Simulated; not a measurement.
## Run report: ZnO, geometry relaxation (part 1 of 3)

The run: geometry relaxation of ZnO (P1, 8 atoms in the cell). Method and program: DFT, PBEsol, plane waves, PAW, no spin polarisation.

The structure was built on a prototype by a generator.

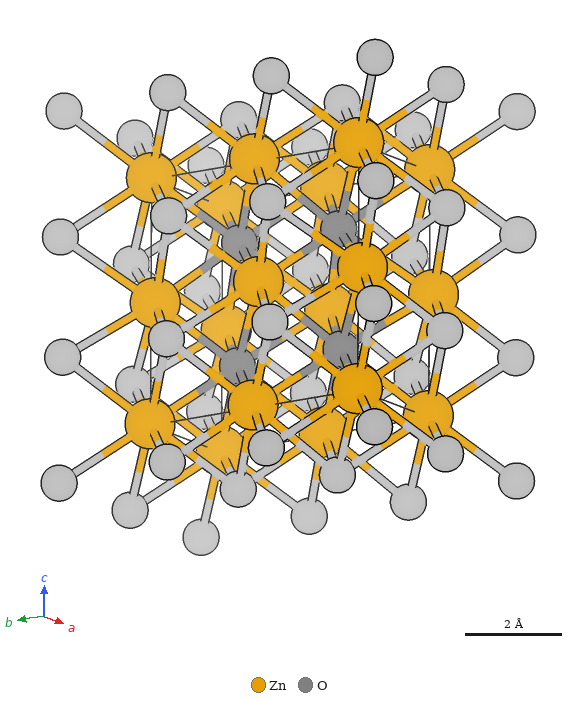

*The structure as given in the input (ball-and-stick view of the cell of the calculation, set on other vectors, seen at an oblique angle; neighbours outside the cell are drawn fainter).*

## Key numbers

| quantity | value |
| --- | --- |
| outcome | converged |
| space group (tolerance 0.01 Å) | P1 (1) → F-43m (216) |
| electrons treated | 72 |
| free energy | −15368.4578 eV |
| Fermi energy | 7.578 eV |
| pressure | 0.01 GPa |
| final volume | 94.10 Å³ |
| largest force (length of the vector) at the end | 0.001 eV/Å |
| final cell | a = 6.431 Å, b = 4.551 Å, c = 3.215 Å, α = 90.00°, β = 90.02°, γ = 90.00° |
| hardware | 2 threads of Intel Xeon (Granite Rapids), 32 GiB of memory available, shared host |
| wall time | 1.9 min (CPU time 3.8 min) |
| peak memory | 0.51 GiB |

## Input file
```yaml
crystal:
  lattice:
    - [5.3051252916, 0.0171237622, -0.0433553621]
    - [0.0171237622, 5.2716083151, 0.0050045257]
    - [-0.0216776811, 0.0025022629, 2.6026334746]
  atoms:
    - { symbol: Zn, position: [0.0071080883, -0.0031484935, 0.0044014862] }
    - { symbol: O, position: [0.2631694555, 0.2435234242, 0.5104499946] }
    - { symbol: Zn, position: [0.0085665617, 0.5026824688, -0.0213641502] }
    - { symbol: O, position: [0.2551031555, 0.753335353, 0.480197058] }
    - { symbol: Zn, position: [0.4971827248, 0.0162339098, 0.0114156948] }
    - { symbol: O, position: [0.7608917064, 0.2516333311, 0.5073433362] }
    - { symbol: Zn, position: [0.5136847728, 0.5103544132, 0.0238025712] }
    - { symbol: O, position: [0.7443909079, 0.7415804246, 0.4737291058] }
kpoints:
  mp_grid: { grid: [4, 4, 6] }
hamiltonian:
  xc: pbesol
scf:
  occupations: { method: fermi_dirac, width: 0.05 }
relax:
  f_tol: 0.01
  cell: {}
  max_steps: 120
```

Run as:
```bash
dft run input.yaml --threads 2 --pin off --max-ram 2211MiB --backend cpu --events-out ev --progress --plain --runs-dir out
```

## Log
```
Engine: dft, x86_64-unknown-linux-gnu
Pseudopotentials: kind: paw
Pseudopotential: Zn, paw, valence charge 12, recommended cutoff 420 eV (normal), Zn.paw
Pseudopotential: O, paw, valence charge 6, recommended cutoff 420 eV (normal), O.paw
Functional definition: PBEsol
  exchange = pbesol_x
  correlation = pbesol_c
Crystal: 8 atoms, lattice volume = 72.781 Å³
Basis set: ecut = 420 eV, 1435 PW (Γ), exchange–correlation on 72×72×36 points (8 copies of the dense FFT grid, shifted against one another)
Bands: 44, of which v1, the nominal top of the filled ones, is band 36 counted from 1 (35 counted from 0)
Symmetry: 1 space group operations
Space group: P1 (ITA 1), of the structure as read, at distance tolerance 4.2e-5 Å
k-points: 52 of 96 (time reversal used)
Non-local potential: Zn, projectors of the file, l = 0: 2, l = 1: 2, l = 2: 3, l = 3: 1
Non-local potential: O, projectors of the file, l = 0: 2, l = 1: 2, l = 2: 1
PAW form: soft (Blöchl's): semilocal exchange-correlation on the pseudo side does not see the compensation charge
PAW frozen core: Zn, regenerated for the run's functional, and the local potential with it (the file was generated under x = pbe(κ = 0.804, μ = 0.2195149727645171), c = pbe(β = 0.06672455060314922))
PAW frozen core: O, regenerated for the run's functional, and the local potential with it (the file was generated under x = pbe(κ = 0.804, μ = 0.2195149727645171), c = pbe(β = 0.06672455060314922))
PAW one-centre angular grid: Zn, 590 points (default); XC on 64 Gauss nodes
PAW one-centre angular grid: O, 110 points (default); XC on 64 Gauss nodes
Initial density: superposition of atomic densities (neutral atoms: chi_scale 0, normalization atom), corrected by the library's trained network
Initial wavefunctions: pseudopotential atomic-orbital guess
Functional: x = pbesol(κ = 0.804, μ = 0.12345679012345678), c = pbesol(β = 0.046)
SCF iter   1: F=—  HF=-15363.056838 eV  |F-HF|=—  |Δ(HF+E_count)|=         —  Δρ=1.50e-2  dr2=1.22e-1  ethr=1.77e-3  ⟨swp⟩=6.3  Hψ=8946  notcnv=0  defer=1
preconditioner: auto → Resta (q_TF=auto, 2.723 Å⁻¹)  ε∞=9.4  [insulator: Δε(μ)=0.804 eV  Ē_g=12.733 eV  σ=0.050 eV  W_gap=0.83  n_scr=30 (ndim 8)  ℏωp=36.9 eV  f_vac=0.000  D(μ)=0.38/eV (n_scr^D=0)  ε∞_Penn≈9.4]
SCF iter   2: F=—  HF=-15363.028053 eV  |F-HF|=—  |Δ(HF+E_count)|=   2.88e-2  Δρ=6.12e-3  dr2=2.63e-2  ethr=1.70e-4  ⟨swp⟩=3.0  Hψ=4772  notcnv=0  defer=187
SCF iter   3: F=—  HF=-15363.022358 eV  |F-HF|=—  |Δ(HF+E_count)|=   5.69e-3  Δρ=2.52e-3  dr2=2.14e-3  ethr=3.65e-5  ⟨swp⟩=2.2  Hψ=4095  notcnv=0  defer=187
SCF iter   4: F=—  HF=-15363.021264 eV  |F-HF|=—  |Δ(HF+E_count)|=   1.09e-3  Δρ=8.01e-4  dr2=2.33e-4  ethr=2.97e-6  ⟨swp⟩=2.0  Hψ=3544  notcnv=0  defer=187
SCF iter   5: F=—  HF=-15363.021205 eV  |F-HF|=—  |Δ(HF+E_count)|=   5.90e-5  Δρ=1.24e-4  dr2=1.28e-5  ethr=3.24e-7  ⟨swp⟩=2.1  Hψ=3982  notcnv=0  defer=187
SCF iter   6: F=—  HF=-15363.021196 eV  |F-HF|=—  |Δ(HF+E_count)|=   8.51e-6  Δρ=4.00e-5  dr2=7.75e-7  ethr=1.78e-8  ⟨swp⟩=2.0  Hψ=3877  notcnv=0  defer=187
SCF iter   7: F=—  HF=-15363.021196 eV  |F-HF|=—  |Δ(HF+E_count)|=   5.84e-8  Δρ=2.90e-5  dr2=3.28e-7  ethr=1.39e-10  ⟨swp⟩=5.5  Hψ=10081  notcnv=0
SCF iter   8: F=-15363.021196 eV  HF=-15363.021196 eV  |F-HF|=7.03e-9  |Δ(HF+E_count)|=   2.77e-7  Δρ=5.53e-6  dr2=1.06e-8  ethr=1.39e-10  ⟨swp⟩=3.4  Hψ=10115  notcnv=0
SCF 1 converged in 8 iterations: F = -15363.021196 eV  dr2 = 1.06e-8
  greatest PAW one-centre occupation: 0.991 electrons in one spin orbital (limit 2), on the Zn atom at site 2 (counted from 0), in its partial waves of l = 2
relax step   1: F+E_penalty+E_count = -15363.02119592 eV  Δ(F+E_penalty+E_count) = +0.000e0 eV  max|allowed force component| = 5.863e-1 eV/Å  Δτ_max = 0.0000 Å  P = +4.288 GPa  Ω = 72.781 Å³  (8 SCF iters, dr2 threshold 1.00e-7 eV, accepted)
Crystal: 8 atoms, lattice volume = 73.651 Å³
Basis set: ecut = 420 eV, 1453 PW (Γ), exchange–correlation on 72×72×36 points (8 copies of the dense FFT grid, shifted against one another)
Initial density: handed on by an earlier stage of this run
Initial wavefunctions: those handed on with the density
iter 1 solved again at ethr=1.08e-5 eV; its pass at ethr=3.10e-3 eV (dr2=7.77e-3 eV) is discarded
SCF iter   1: F=—  HF=-15363.105101 eV  |F-HF|=—  |Δ(HF+E_count)|=         —  Δρ=4.58e-3  dr2=7.42e-3  ethr=1.08e-5  ⟨swp⟩=1.7  Hψ=10688  notcnv=0
preconditioner: auto → Resta (q_TF=auto, 2.718 Å⁻¹)  ε∞=9.4  [insulator: Δε(μ)=0.925 eV  Ē_g=12.665 eV  σ=0.050 eV  W_gap=0.86  n_scr=30 (ndim 8)  ℏωp=36.7 eV  f_vac=0.000  D(μ)=0.39/eV (n_scr^D=0)  ε∞_Penn≈9.4]
SCF iter   2: F=—  HF=-15363.103060 eV  |F-HF|=—  |Δ(HF+E_count)|=   2.04e-3  Δρ=2.29e-3  dr2=1.99e-3  ethr=1.03e-5  ⟨swp⟩=2.0  Hψ=3930  notcnv=0
SCF iter   3: F=—  HF=-15363.102509 eV  |F-HF|=—  |Δ(HF+E_count)|=   5.51e-4  Δρ=4.46e-4  dr2=8.38e-5  ethr=2.77e-6  ⟨swp⟩=2.0  Hψ=3913  notcnv=0
SCF iter   4: F=—  HF=-15363.102436 eV  |F-HF|=—  |Δ(HF+E_count)|=   7.34e-5  Δρ=1.81e-4  dr2=1.85e-5  ethr=1.16e-7  ⟨swp⟩=2.0  Hψ=3927  notcnv=0
SCF iter   5: F=—  HF=-15363.102435 eV  |F-HF|=—  |Δ(HF+E_count)|=   1.22e-6  Δρ=4.93e-5  dr2=1.72e-6  ethr=2.57e-8  ⟨swp⟩=2.0  Hψ=3652  notcnv=0
SCF iter   6: F=-15363.102434 eV  HF=-15363.102434 eV  |F-HF|=2.19e-7  |Δ(HF+E_count)|=   1.76e-7  Δρ=1.41e-5  dr2=1.42e-7  ethr=1.11e-9  ⟨swp⟩=4.2  Hψ=8172  notcnv=0
SCF 2 converged in 6 iterations: F = -15363.102434 eV  dr2 = 1.42e-7
relax step   2: F+E_penalty+E_count = -15363.10243416 eV  Δ(F+E_penalty+E_count) = -8.124e-2 eV  max|allowed force component| = 3.034e-1 eV/Å  Δτ_max = 0.0373 Å  P = +1.767 GPa  Ω = 73.651 Å³  energy of the carried Pulay correction = -4.464e-3 eV  (6 SCF iters, dr2 threshold 8.00e-7 eV, accepted)
[... from here on the SCF iterations and repeated set-up lines of each step are left out, up to the last step ...]
SCF 3 converged in 7 iterations: F = -15363.664585 eV  dr2 = 2.86e-7
relax step   3: F+E_penalty+E_count = -15363.66458459 eV  Δ(F+E_penalty+E_count) = -5.622e-1 eV  max|allowed force component| = 9.314e-1 eV/Å  Δτ_max = 0.2000 Å  P = +0.085 GPa  Ω = 75.609 Å³  energy of the carried Pulay correction = -1.431e-2 eV  (7 SCF iters, dr2 threshold 8.00e-7 eV, accepted)
SCF 4 converged in 7 iterations: F = -15364.465559 eV  dr2 = 3.64e-7
relax step   4: F+E_penalty+E_count = -15364.46555879 eV  Δ(F+E_penalty+E_count) = -8.010e-1 eV  max|allowed force component| = 8.889e-1 eV/Å  Δτ_max = 0.2000 Å  P = -0.366 GPa  Ω = 78.231 Å³  energy of the carried Pulay correction = -2.711e-2 eV  (7 SCF iters, dr2 threshold 8.00e-7 eV, accepted)
SCF 5 converged in 7 iterations: F = -15364.936304 eV  dr2 = 2.63e-7
relax step   5: F+E_penalty+E_count = -15364.93630351 eV  Δ(F+E_penalty+E_count) = -4.707e-1 eV  max|allowed force component| = 6.261e-1 eV/Å  Δτ_max = 0.1018 Å  P = -0.538 GPa  Ω = 79.689 Å³  energy of the carried Pulay correction = -3.403e-2 eV  (7 SCF iters, dr2 threshold 8.00e-7 eV, accepted)
SCF 6 converged in 7 iterations: F = -15365.480031 eV  dr2 = 1.31e-7
relax step   6: F+E_penalty+E_count = -15365.48003115 eV  Δ(F+E_penalty+E_count) = -5.437e-1 eV  max|allowed force component| = 4.447e-1 eV/Å  Δτ_max = 0.1186 Å  P = +0.814 GPa  Ω = 80.650 Å³  energy of the carried Pulay correction = -3.852e-2 eV  (7 SCF iters, dr2 threshold 8.00e-7 eV, accepted)
SCF 7 converged in 8 iterations: F = -15366.064612 eV  dr2 = 1.67e-7
relax step   7: F+E_penalty+E_count = -15366.06461199 eV  Δ(F+E_penalty+E_count) = -5.846e-1 eV  max|allowed force component| = 5.475e-1 eV/Å  Δτ_max = 0.2000 Å  P = +0.946 GPa  Ω = 81.449 Å³  energy of the carried Pulay correction = -4.221e-2 eV  (8 SCF iters, dr2 threshold 8.00e-7 eV, accepted)
SCF 8 converged in 8 iterations: F = -15366.381941 eV  dr2 = 1.38e-7
relax step   8: F+E_penalty+E_count = -15366.38194148 eV  Δ(F+E_penalty+E_count) = -3.173e-1 eV  max|allowed force component| = 1.918e-1 eV/Å  Δτ_max = 0.2000 Å  P = +0.681 GPa  Ω = 81.592 Å³  energy of the carried Pulay correction = -4.287e-2 eV  (8 SCF iters, dr2 threshold 8.00e-7 eV, accepted)
SCF 9 converged in 7 iterations: F = -15366.463201 eV  dr2 = 2.74e-7
relax step   9: F+E_penalty+E_count = -15366.46320085 eV  Δ(F+E_penalty+E_count) = -8.126e-2 eV  max|allowed force component| = 1.580e-1 eV/Å  Δτ_max = 0.2000 Å  P = -1.432 GPa  Ω = 81.883 Å³  energy of the carried Pulay correction = -4.420e-2 eV  (7 SCF iters, dr2 threshold 8.00e-7 eV, accepted)
SCF 10 converged in 8 iterations: F = -15366.448424 eV  dr2 = 1.14e-7
relax step  10: F+E_penalty+E_count = -15366.44842397 eV  Δ(F+E_penalty+E_count) = +1.478e-2 eV  max|allowed force component| = 8.544e-1 eV/Å  Δτ_max = 0.1950 Å  P = +3.364 GPa  Ω = 81.084 Å³  energy of the carried Pulay correction = -4.053e-2 eV  (8 SCF iters, dr2 threshold 8.00e-7 eV, rejected (line search))
SCF 11 converged in 12 iterations: F = -15366.586367 eV  dr2 = 1.11e-11
relax step  11: F+E_penalty+E_count = -15366.58636742 eV  Δ(F+E_penalty+E_count) = -1.232e-1 eV  max|allowed force component| = 2.554e-1 eV/Å  Δτ_max = 0.0975 Å  P = +1.745 GPa  Ω = 82.063 Å³  energy of the carried Pulay correction = -4.502e-2 eV  (12 SCF iters, accepted)
SCF 12 converged in 7 iterations: F = -15366.750027 eV  dr2 = 7.17e-8
relax step  12: F+E_penalty+E_count = -15366.75002715 eV  Δ(F+E_penalty+E_count) = -1.637e-1 eV  max|allowed force component| = 4.159e-1 eV/Å  Δτ_max = 0.1000 Å  P = +1.499 GPa  Ω = 83.422 Å³  energy of the carried Pulay correction = -5.117e-2 eV  (7 SCF iters, dr2 threshold 8.00e-7 eV, accepted)
SCF 13 converged in 7 iterations: F = -15367.058267 eV  dr2 = 1.17e-7
relax step  13: F+E_penalty+E_count = -15367.05826705 eV  Δ(F+E_penalty+E_count) = -3.082e-1 eV  max|allowed force component| = 7.029e-1 eV/Å  Δτ_max = 0.1270 Å  P = +2.493 GPa  Ω = 85.368 Å³  energy of the carried Pulay correction = -5.978e-2 eV  (7 SCF iters, dr2 threshold 8.00e-7 eV, accepted)
SCF 14 converged in 7 iterations: F = -15367.429236 eV  dr2 = 1.67e-7
relax step  14: F+E_penalty+E_count = -15367.42923626 eV  Δ(F+E_penalty+E_count) = -3.710e-1 eV  max|allowed force component| = 3.187e-1 eV/Å  Δτ_max = 0.1028 Å  P = +0.690 GPa  Ω = 87.970 Å³  energy of the carried Pulay correction = -7.099e-2 eV  (7 SCF iters, dr2 threshold 8.00e-7 eV, accepted)
SCF 15 converged in 7 iterations: F = -15367.642187 eV  dr2 = 8.31e-8
relax step  15: F+E_penalty+E_count = -15367.64218694 eV  Δ(F+E_penalty+E_count) = -2.130e-1 eV  max|allowed force component| = 1.666e-1 eV/Å  Δτ_max = 0.0716 Å  P = +0.557 GPa  Ω = 89.113 Å³  energy of the carried Pulay correction = -7.579e-2 eV  (7 SCF iters, dr2 threshold 8.00e-7 eV, accepted)
SCF 16 converged in 7 iterations: F = -15367.703619 eV  dr2 = 1.78e-7
relax step  16: F+E_penalty+E_count = -15367.70361948 eV  Δ(F+E_penalty+E_count) = -6.143e-2 eV  max|allowed force component| = 6.375e-3 eV/Å  Δτ_max = 0.0687 Å  P = -0.505 GPa  Ω = 89.791 Å³  energy of the carried Pulay correction = -7.861e-2 eV  (7 SCF iters, dr2 threshold 8.00e-7 eV, accepted)
SCF 17 converged in 6 iterations: F = -15367.705294 eV  dr2 = 6.74e-9
relax step  17: F+E_penalty+E_count = -15367.70529401 eV  Δ(F+E_penalty+E_count) = -1.675e-3 eV  max|allowed force component| = 1.421e-3 eV/Å  Δτ_max = 0.0056 Å  P = +0.062 GPa  Ω = 89.560 Å³  energy of the carried Pulay correction = -7.766e-2 eV  (6 SCF iters, dr2 threshold 8.00e-7 eV, accepted)
SCF 18 converged in 6 iterations: F = -15367.705195 eV  dr2 = 2.76e-10
relax step  18: F+E_penalty+E_count = -15367.70519478 eV  Δ(F+E_penalty+E_count) = +9.924e-5 eV  max|allowed force component| = 2.181e-4 eV/Å  Δτ_max = 0.0009 Å  P = +0.001 GPa  Ω = 89.586 Å³  energy of the carried Pulay correction = -7.777e-2 eV  (6 SCF iters, dr2 threshold 1.58e-8 eV, accepted)
SCF 19 converged in 10 iterations: F = -15368.198595 eV  dr2 = 5.11e-12
relax step  19: F+E_penalty+E_count = -15368.19859484 eV  Δ(F+E_penalty+E_count) = -4.934e-1 eV  max|allowed force component| = 3.733e-3 eV/Å  Δτ_max = 0.0000 Å  P = +6.314 GPa  Ω = 89.586 Å³  stress off target by 9.11e0 GPa  SCF on the basis re-selected at this cell (its energy is not comparable with the rows above)  (10 SCF iters)
SCF 20 converged in 6 iterations: F = -15368.361951 eV  dr2 = 6.51e-7
relax step  20: F+E_penalty+E_count = -15368.36195073 eV  Δ(F+E_penalty+E_count) = -1.634e-1 eV  max|allowed force component| = 2.333e-3 eV/Å  Δτ_max = 0.0026 Å  P = +2.150 GPa  Ω = 92.248 Å³  energy of the carried Pulay correction = -1.337e-2 eV  (6 SCF iters, dr2 threshold 8.00e-7 eV, accepted)
SCF 21 converged in 6 iterations: F = -15368.400012 eV  dr2 = 2.00e-7
relax step  21: F+E_penalty+E_count = -15368.40001214 eV  Δ(F+E_penalty+E_count) = -3.806e-2 eV  max|allowed force component| = 1.331e-2 eV/Å  Δτ_max = 0.0050 Å  P = -0.134 GPa  Ω = 93.704 Å³  energy of the carried Pulay correction = -2.071e-2 eV  (6 SCF iters, dr2 threshold 8.00e-7 eV, accepted)
SCF 22 converged in 5 iterations: F = -15368.401192 eV  dr2 = 1.13e-7
relax step  22: F+E_penalty+E_count = -15368.40119245 eV  Δ(F+E_penalty+E_count) = -1.180e-3 eV  max|allowed force component| = 1.058e-3 eV/Å  Δτ_max = 0.0049 Å  P = -0.005 GPa  Ω = 93.625 Å³  energy of the carried Pulay correction = -2.041e-2 eV  (5 SCF iters, dr2 threshold 5.04e-7 eV, accepted)
SCF 23 converged in 10 iterations: F = -15368.450375 eV  dr2 = 1.01e-12
relax step  23: F+E_penalty+E_count = -15368.45037522 eV  Δ(F+E_penalty+E_count) = -4.918e-2 eV  max|allowed force component| = 1.349e-3 eV/Å  Δτ_max = 0.0000 Å  P = +0.698 GPa  Ω = 93.625 Å³  stress off target by 1.20e0 GPa  SCF on the basis re-selected at this cell (its energy is not comparable with the rows above)  (10 SCF iters)
SCF 24 converged in 5 iterations: F = -15368.454466 eV  dr2 = 5.39e-7
relax step  24: F+E_penalty+E_count = -15368.45446562 eV  Δ(F+E_penalty+E_count) = -4.090e-3 eV  max|allowed force component| = 2.116e-3 eV/Å  Δτ_max = 0.0005 Å  P = +0.303 GPa  Ω = 93.899 Å³  energy of the carried Pulay correction = -1.358e-3 eV  (5 SCF iters, dr2 threshold 8.00e-7 eV, accepted)
SCF 25 converged in 5 iterations: F = -15368.454328 eV  dr2 = 1.71e-7
relax step  25: F+E_penalty+E_count = -15368.45432753 eV  Δ(F+E_penalty+E_count) = +1.381e-4 eV  max|allowed force component| = 4.814e-4 eV/Å  Δτ_max = 0.0002 Å  P = -0.003 GPa  Ω = 94.097 Å³  energy of the carried Pulay correction = -2.349e-3 eV  (5 SCF iters, dr2 threshold 6.17e-7 eV, accepted)
SCF 26 converged in 7 iterations: F = -15368.457572 eV  dr2 = 2.31e-11
```
